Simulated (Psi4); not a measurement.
# GeHCl3 (SMILES [Cl][GeH]([Cl])[Cl]): a chain of runs

Wanted: a series of 15 runs (CAM-B3LYP/def2-SVP, UCAM-B3LYP/def2-SVP) of Cl3GeH and its partners. 

Program for the calculation: Psi4 1.11.

## (1) The system as given

GeHCl3 has 5 atoms, charge 0, and is taken as a singlet. As SMILES, `[Cl][GeH]([Cl])[Cl]`. The shape is that of a PBE0-D4/def2-TZVP optimisation.

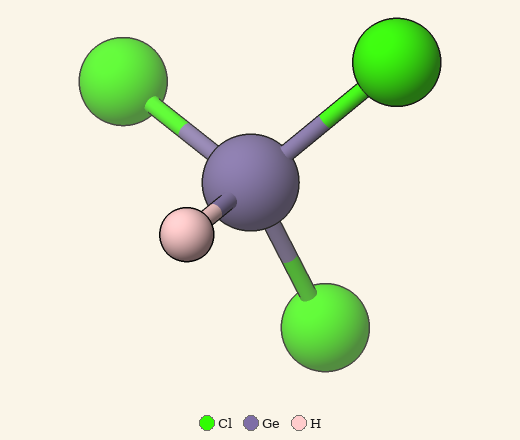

Viewed from a chosen angle; chlorine green, germanium purple, hydrogen pink.

## (2) A single-point energy at CAM-B3LYP/def2-SVP (density fitting) (run 1)

Input file cl3geh.inp:

```
memory 1600 mb

molecule {
  0 1
  Cl
  Ge 1 r2
  Cl 2 r3 1 a3
  Cl 2 r4 1 a4 3 d4
  H 2 r5 1 a5 3 d5

  r2 = 2.126189
  r3 = 2.126222
  a3 = 108.47121
  r4 = 2.12623
  a4 = 108.47323
  d4 = 117.63471
  r5 = 1.524734
  a5 = 110.4475
  d5 = -121.18055
  symmetry c1
}

set reference rks

energy('cam-b3lyp/def2-SVP')
print_variables()
```

Launch:

```console
$ psi4 -n 1 cl3geh.inp cl3geh.out
```

cl3geh.out, shortened:

```text
[...]
  Running in c1 symmetry.
[...]
  Nuclear repulsion =  559.185564666577648
[...]
  Multiplicity = 1
[...]
  Nalpha       = 42
  Nbeta        = 42
[...]
    Number of basis functions: 91
[...]
   @DF-RKS iter   1: -3456.61146920845704   -2.17206e+00   2.54099e-02 ADIIS/DIIS
[...]
   @DF-RKS iter   8: -3457.78803473007611   -4.95893e-08   3.89890e-07 DIIS
[...]
    Orbital Energies [Eh]
    ---------------------
    Doubly Occupied:
       1A   -398.863267     2A   -101.586737     3A   -101.586648
       4A   -101.586643     5A    -49.922274     6A    -44.458618
       7A    -44.458617     8A    -44.457428     9A     -9.542330
      10A     -9.542278    11A     -9.542274    12A     -7.310599
      13A     -7.310568    14A     -7.310565    15A     -7.303111
      16A     -7.303107    17A     -7.303100    18A     -7.303024
      19A     -7.303005    20A     -7.303002    21A     -6.385552
      22A     -4.562101    23A     -4.562095    24A     -4.557776
      25A     -1.386716    26A     -1.386687    27A     -1.382161
      28A     -1.381112    29A     -1.381104    30A     -0.944798
      31A     -0.904531    32A     -0.904530    33A     -0.640329
      34A     -0.491879    35A     -0.482364    36A     -0.482362
[...]
  @DF-RKS Final Energy: -3457.78803473007611
   => Energetics <=
    Nuclear Repulsion Energy =            559.1855646665776476
    One-Electron Energy =               -5915.0412082684460984
    Two-Electron Energy =                2025.1653909221513459
    DFT Exchange-Correlation Energy =    -127.0977820503592568
    Empirical Dispersion Energy =           0.0000000000000000
    VV10 Nonlocal Energy =                  0.0000000000000000
    Total Energy =                      -3457.7880347300761059
[...]
 Multipole Moments:
 ------------------------------------------------------------------------------------
     Multipole            Electronic (a.u.)      Nuclear  (a.u.)        Total (a.u.)
 ------------------------------------------------------------------------------------
 L = 1.  Multiply by 2.5417464519 to convert [e a0] to [Debye]
 Dipole X            :         -1.4860835            1.0270506           -0.4590329
 Dipole Y            :          0.8995069           -0.6216602            0.2778466
 Dipole Z            :          0.6479927           -0.4478654            0.2001273
 Magnitude           :                                                    0.5726787
[...]
```

Wall time 7.8 s (1 thread of Intel Xeon Platinum 8259CL at 2.50GHz (Skylake/Cascade Lake), shared host); peak memory 0.55 GiB.

## (3) The distorted shape: the energy at CAM-B3LYP/def2-SVP (density fitting) (run 2)

Input file cl3geh.in:

```
memory 1.6 GB

molecule system {
  Cl    -1.94198461     0.29901703     3.25830736
  Ge     0.47705380     0.49441472     0.05616644
  Cl     2.39607068    -3.01707437    -0.30571611
  Cl    -1.78589323     1.05188392    -3.21683921
  H      2.08361203     2.32568594     0.30802536
  units au
  symmetry c1
}

set {
  reference rks
}

energy("cam-b3lyp/def2-SVP")
```

Launch:

```console
$ psi4 -i cl3geh.in -o cl3geh.out -n 1
```

cl3geh.out, shortened:

```text
[...]
  Running in c1 symmetry.
[...]
  Nuclear repulsion =  561.672130652373767
[...]
  Multiplicity = 1
[...]
  Nalpha       = 42
  Nbeta        = 42
[...]
    Number of basis functions: 91
[...]
   @DF-RKS iter   1: -3456.60193180032320   -2.02078e+00   2.53513e-02 ADIIS/DIIS
[...]
   @DF-RKS iter   8: -3457.76367534855581   -3.93625e-08   3.64094e-07 DIIS
[...]
    Orbital Energies [Eh]
    ---------------------
    Doubly Occupied:
       1A   -398.860692     2A   -101.584648     3A   -101.584557
       4A   -101.584552     5A    -49.922034     6A    -44.458257
       7A    -44.458257     8A    -44.456564     9A     -9.540303
      10A     -9.540250    11A     -9.540246    12A     -7.308487
      13A     -7.308456    14A     -7.308453    15A     -7.301134
      16A     -7.301131    17A     -7.301124    18A     -7.301025
      19A     -7.301003    20A     -7.301000    21A     -6.386721
      22A     -4.562919    23A     -4.562913    24A     -4.559872
      25A     -1.388006    26A     -1.387575    27A     -1.387551
      28A     -1.382656    29A     -1.382649    30A     -0.944712
      31A     -0.903004    32A     -0.903003    33A     -0.661179
      34A     -0.505640    35A     -0.481577    36A     -0.481576
[...]
  @DF-RKS Final Energy: -3457.76367534855581
   => Energetics <=
    Nuclear Repulsion Energy =            561.6721306523737667
    One-Electron Energy =               -5919.9223089589795563
    Two-Electron Energy =                2027.6291064911347348
    DFT Exchange-Correlation Energy =    -127.1426035330850510
    Empirical Dispersion Energy =           0.0000000000000000
    VV10 Nonlocal Energy =                  0.0000000000000000
    Total Energy =                      -3457.7636753485558074
[...]
 Multipole Moments:
 ------------------------------------------------------------------------------------
     Multipole            Electronic (a.u.)      Nuclear  (a.u.)        Total (a.u.)
 ------------------------------------------------------------------------------------
 L = 1.  Multiply by 2.5417464519 to convert [e a0] to [Debye]
 Dipole X            :          1.4216429           -0.9906383            0.4310047
 Dipole Y            :          1.6205044           -1.1291920            0.4913125
 Dipole Z            :          0.2225131           -0.1550343            0.0674788
 Magnitude           :                                                    0.6570436
[...]
```

Run time: 8.1 s. Hardware: 1 thread of Intel Xeon Platinum 8259CL at 2.50GHz (Skylake/Cascade Lake), shared host; peak memory 0.55 GiB.

Runs 3 to 8 aren't shown in full; the table further down has their settings and results.

## (4) The distorted shape: a single-point energy at UCAM-B3LYP/def2-SVP (density fitting) (run 9)

Input file calc.in:

```
memory 1.6 GB

molecule {
  0 1
  Cl    -1.977846    -0.924864     1.575262
  Ge    -0.697746    -0.821464    -0.119238
  Cl     0.317754    -2.679664    -0.310738
  Cl    -1.895246    -0.526464    -1.851238
  H      1.102600     1.230700     0.163000
  units angstrom
  symmetry c1
}

set basis def2-SVP
set reference uks
set guess_mix true

set reference uhf
set stability_analysis follow
set max_attempts 5
energy('scf')
set reference uks
set stability_analysis none
set guess read
set guess_mix false

energy('cam-b3lyp')
```

Launch:

```console
$ psi4 -i calc.in -o calc.out -n 1
```

calc.out, shortened:

```text
[...]
  Running in c1 symmetry.
[...]
  Nuclear repulsion =  552.028221342371353
[...]
  Multiplicity = 1
[...]
  Nalpha       = 42
  Nbeta        = 42
[...]
    Number of basis functions: 91
[...]
   @DF-UHF iter   1: -3452.62226046290834   -3.17425e+00   2.25777e-02 DIIS/ADIIS
[...]
   @DF-UKS iter   9: -3457.67293742478387   -5.93041e-08   3.94552e-07 DIIS
[...]
   @S^2 Observed:                6.040932004E-01
[...]
  @DF-UKS Final Energy: -3457.67293742478387
   => Energetics <=
    Nuclear Repulsion Energy =            552.0282213423713529
    One-Electron Energy =               -5900.3607956902651495
    Two-Electron Energy =                2017.6834480480115417
    DFT Exchange-Correlation Energy =    -127.0238111249019255
    Empirical Dispersion Energy =           0.0000000000000000
    VV10 Nonlocal Energy =                  0.0000000000000000
    Total Energy =                      -3457.6729374247838678
[...]
 Multipole Moments:
 ------------------------------------------------------------------------------------
     Multipole            Electronic (a.u.)      Nuclear  (a.u.)        Total (a.u.)
 ------------------------------------------------------------------------------------
 L = 1.  Multiply by 2.5417464519 to convert [e a0] to [Debye]
 Dipole X            :          0.2103688           -0.0403127            0.1700561
 Dipole Y            :          0.2398219           -0.0459427            0.1938792
 Dipole Z            :          0.0327040           -0.0060534            0.0266507
 Magnitude           :                                                    0.2592652
[...]
```

Wall time 17 s (1 thread of Intel Xeon Platinum 8259CL at 2.50GHz (Skylake/Cascade Lake), shared host); peak memory 0.54 GiB.

Runs 10 to 14 aren't shown in full; the table further down has their settings and results.

(Continued in part 2 of 2.)
